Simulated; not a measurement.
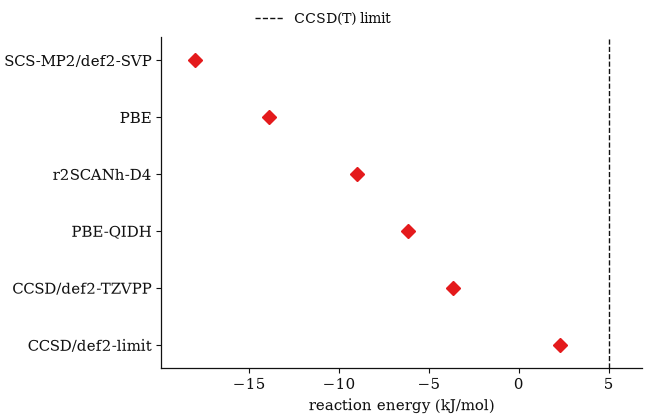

Electronic reaction energy of C₄H₃F₇ (FC(F)C(F)(F)CC(F)(F)F) + HF (F) → C₃H₂F₆ (FC(F)(F)CC(F)(F)F) + CH₂F₂ (FCF) (SMILES in brackets) at several levels (functionals in def2-TZVPP unless a basis is named), isolated molecules at PBE0-D4 triple-zeta geometries, minima by their frequencies, no zero-point or thermal terms. The line is frozen-core CCSD(T) at the basis limit (MP2 extrapolated from triple and quadruple zeta, plus CCSD(T) less MP2 in a smaller set). PBE-QIDH holds a correlation term that converges slowly with the basis, so part of the distance to the limit is basis error. No dispersion term is added to PBE and PBE-QIDH. The distance of SCS-MP2/def2-SVP and CCSD/def2-TZVPP to the limit includes basis error. The limit lies 5.9 kJ/mol from CCSD(T)/def2-TZVPP, so the line itself is uncertain by a part of that.

Which level comes closest to the line (CCSD(T) limit), and which misses most?

Answer. Closest CCSD/def2-limit (2.3 kJ/mol), against 5.0 kJ/mol; farthest SCS-MP2/def2-SVP (−18.0 kJ/mol).

What do zero-point energy and temperature add?

Answer. Zero-point change 6.7 kJ/mol; at 298.15 K and 1 bar the CCSD(T) limit plus thermal terms gives an enthalpy of reaction of 8.1 and a free energy of 1.4 kJ/mol (harmonic PBE0-D4 modes, ideal gas).

Caveats: one conformer of each flexible molecule.
